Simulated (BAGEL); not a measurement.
**Si2H4O2 (SMILES O1[SiH2]O[SiH2]1) at B3LYP/def2-SVP (density fitting with qzvpp-jkfit)**

What is the energy change on altering one bond length of Si2H4O2 at B3LYP/def2-SVP (density fitting with qzvpp-jkfit)? 

Program for the calculation: BAGEL 1.2.2.

1 further run of the same task is left out (set aside as unsound or not needed).

**1. The system as given**

Si2H4O2 has 8 atoms, charge 0, and is taken as a singlet. SMILES: `O1[SiH2]O[SiH2]1`. Geometry: relaxed at GFN2-xTB.

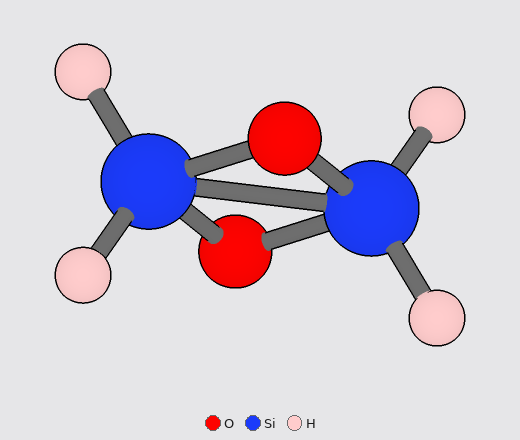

Viewed from a chosen angle; oxygen red, silicon blue, hydrogen pink.

**2. The energy at B3LYP/def2-SVP (density fitting with qzvpp-jkfit)**

File job.json:

```json
{ "bagel": [

{
  "title": "molecule",
  "basis": "svp",
  "df_basis": "qzvpp-jkfit",
  "angstrom": true,
  "geometry": [
    { "atom": "O", "xyz": [   -0.750250,    0.046050,    0.881630 ] },
    { "atom": "Si", "xyz": [    0.052810,    1.201510,   -0.020110 ] },
    { "atom": "O", "xyz": [    0.749310,   -0.046160,   -0.881770 ] },
    { "atom": "Si", "xyz": [   -0.052010,   -1.201380,    0.020520 ] },
    { "atom": "H", "xyz": [   -0.875460,    1.938150,   -0.845190 ] },
    { "atom": "H", "xyz": [    1.039170,    1.881590,    0.786440 ] },
    { "atom": "H", "xyz": [    0.876100,   -1.938640,    0.845310 ] },
    { "atom": "H", "xyz": [   -1.039660,   -1.881120,   -0.786840 ] }
  ]
},
{ "title": "ks", "xc_func": "b3lyp" },
{ "title": "print", "file": "orbitals.molden", "orbitals": true }

]}
```

Started as:

```sh
$ BAGEL_NUM_THREADS=1 BAGEL job.json > job.out
```

The program printed:

```text
* using 1 threads per process

  ===============================================================
  ===============================================================

  *** Geometry ***

  { "atom" : "O", "xyz" : [     -1.417767,      0.087022,      1.666039 ] },
  { "atom" : "Si", "xyz" : [      0.099796,      2.270525,     -0.038002 ] },
  { "atom" : "O", "xyz" : [      1.415991,     -0.087230,     -1.666304 ] },
  { "atom" : "Si", "xyz" : [     -0.098285,     -2.270279,      0.038777 ] },
  { "atom" : "H", "xyz" : [     -1.654380,      3.662573,     -1.597178 ] },
  { "atom" : "H", "xyz" : [      1.963747,      3.555690,      1.486156 ] },
  { "atom" : "H", "xyz" : [      1.655589,     -3.663499,      1.597404 ] },
  { "atom" : "H", "xyz" : [     -1.964673,     -3.554802,     -1.486912 ] },

  Number of auxiliary basis functions:      482

  Since a DF basis is specified, we compute 2- and 3-index integrals:
    o Being stored without compression. Storage requirement is 0.027 GB

  Number of basis functions:       84
  Number of electrons      :       48

    * METHOD: MOLECULE                             0.26

  *** Kohn-Sham DFT ***

    * Removing 14929 points whose weight is below 1.00e-10
    * Grid points: 104319

  === Nuclear Repulsion ===
   243.1785240210

       - DIIS with orbital gradients will be used.

  === KS iteration (b3lyp / svp) ===
      0       -701.94170006          0.12730027           0.37
      1       -688.71044812          0.10429560           0.36
      2       -705.27904226          0.13159285           0.36
      3       -720.92032033          0.11702667           0.40
      4       -720.91448499          0.11973039           0.38
      5       -725.02713116          0.10145195           0.40
      6       -728.23459089          0.07704967           0.38
      7       -728.84023361          0.05933077           0.37
      8       -731.46557728          0.02128632           0.41
      9       -731.67622699          0.00389278           0.39
     10       -731.68508341          0.00193865           0.38
     11       -731.68611427          0.00128263           0.38
     12       -731.68686950          0.00027325           0.37
     13       -731.68691241          0.00005017           0.38
     14       -731.68691353          0.00001591           0.37
     15       -731.68691363          0.00000436           0.38
     16       -731.68691364          0.00000182           0.38
     17       -731.68691364          0.00000123           0.38
     18       -731.68691364          0.00000034           0.40
     19       -731.68691364          0.00000010           0.40
     20       -731.68691364          0.00000001           0.38
    * SCF iteration converged.

    * Permanent dipole moment:
           (   -0.003209,    -0.001058,    -0.000916) a.u.

    * METHOD: KS                                   8.57

    * METHOD: PRINT                                0.02

  ===============================================================
```

Run time: 9 s. Hardware: 1 thread of Arm Neoverse V1, shared host; peak memory 0.43 GiB.

**3. The distorted shape**

File input.json:

```json
{ "bagel" : [

{
  "title" : "molecule",
  "basis" : "svp",
  "df_basis" : "qzvpp-jkfit",
  "angstrom" : "true",
  "geometry" : [
    { "atom" : "O", "xyz" : [       0.434935,       0.861741,       1.850466 ] },
    { "atom" : "Si", "xyz" : [       1.237995,       2.017201,       0.948726 ] },
    { "atom" : "O", "xyz" : [       1.934495,       0.769531,       0.087066 ] },
    { "atom" : "Si", "xyz" : [       1.133175,      -0.385689,       0.989356 ] },
    { "atom" : "H", "xyz" : [       0.309725,       2.753841,       0.123646 ] },
    { "atom" : "H", "xyz" : [       2.224355,       2.697281,       1.755276 ] },
    { "atom" : "H", "xyz" : [       2.061285,      -1.122949,       1.814146 ] },
    { "atom" : "H", "xyz" : [      -1.039660,      -1.881120,      -0.786840 ] }
  ]
},

{ "title" : "ks", "xc_func" : "b3lyp" },

{ "title" : "print", "file" : "orbitals.molden", "orbitals" : "true" }

]}
```

Started as:

```sh
$ BAGEL_NUM_THREADS=1 BAGEL input.json > input.out
```

The program printed:

```text
* using 1 threads per process

  ===============================================================
  ===============================================================

  *** Geometry ***

  { "atom" : "O", "xyz" : [      0.821908,      1.628454,      3.496874 ] },
  { "atom" : "Si", "xyz" : [      2.339471,      3.811957,      1.792832 ] },
  { "atom" : "O", "xyz" : [      3.655666,      1.454203,      0.164531 ] },
  { "atom" : "Si", "xyz" : [      2.141390,     -0.728847,      1.869612 ] },
  { "atom" : "H", "xyz" : [      0.585295,      5.204005,      0.233657 ] },
  { "atom" : "H", "xyz" : [      4.203422,      5.097122,      3.316991 ] },
  { "atom" : "H", "xyz" : [      3.895264,     -2.122066,      3.428239 ] },
  { "atom" : "H", "xyz" : [     -1.964673,     -3.554802,     -1.486912 ] },

  Number of auxiliary basis functions:      482

  Since a DF basis is specified, we compute 2- and 3-index integrals:
    o Being stored without compression. Storage requirement is 0.027 GB

  Number of basis functions:       84
  Number of electrons      :       48

    * METHOD: MOLECULE                             0.23

  *** Kohn-Sham DFT ***

    * Removing 13951 points whose weight is below 1.00e-10
    * Grid points: 105297

  === Nuclear Repulsion ===
   238.3411748038

       - DIIS with orbital gradients will be used.

  === KS iteration (b3lyp / svp) ===
      0       -702.11226856          0.12643407           0.40
      1       -687.02506841          0.09789607           0.36
      2       -705.23322661          0.13593845           0.37
      3       -718.08207187          0.11600438           0.37
      4       -719.70532681          0.11192394           0.36
      5       -720.09936223          0.11212845           0.37
      6       -719.86837055          0.11126926           0.37
      7       -690.58247766          0.10967454           0.36
      8       -723.16603408          0.10119808           0.35
      9       -722.91289730          0.10486008           0.36
[... 20 lines of this table left out ...]
     30       -731.52971263          0.00000014           0.38
     31       -731.52971263          0.00000004           0.36
     32       -731.52971263          0.00000001           0.37
     33       -731.52971263          0.00000001           0.36
    * SCF iteration converged.

    * Permanent dipole moment:
           (   -0.716267,    -0.754834,    -0.568726) a.u.

    * METHOD: KS                                  13.03

    * METHOD: PRINT                                0.02

  ===============================================================
```

Wall time 14 s (1 thread of Arm Neoverse V1, shared host); peak memory 0.43 GiB.

**4. What came out**

At B3LYP/def2-SVP (density fitting with qzvpp-jkfit):

```
                                                          quantity          value
                                         first shape: total energy  -731.68691 Eh
                                        first shape: dipole moment         0.01 D
                                          first shape: HOMO energy       -8.25 eV
                                          first shape: LUMO energy       -0.41 eV
                                        first shape: HOMO–LUMO gap        7.83 eV
                                     distorted shape: total energy  -731.52971 Eh
                                    distorted shape: dipole moment         3.01 D
                                      distorted shape: HOMO energy       -6.39 eV
                                      distorted shape: LUMO energy       -3.82 eV
                                    distorted shape: HOMO–LUMO gap        2.57 eV
energy change with the Si4–H8 bond stretched from 1.445 to 3.180 Å       4.278 eV
```

What this shows: One bond (distorted shape) is far stretched, which a spin-restricted single reference describes badly; a broken-symmetry solution may lie lower. With the Si4–H8 bond stretched from 1.445 to 3.180 Å the energy rises by 4.28 eV (413 kJ/mol). The first shape isn't relaxed at this level, so the change isn't measured from a minimum. A restricted reference can't describe the breaking bond well at this length.
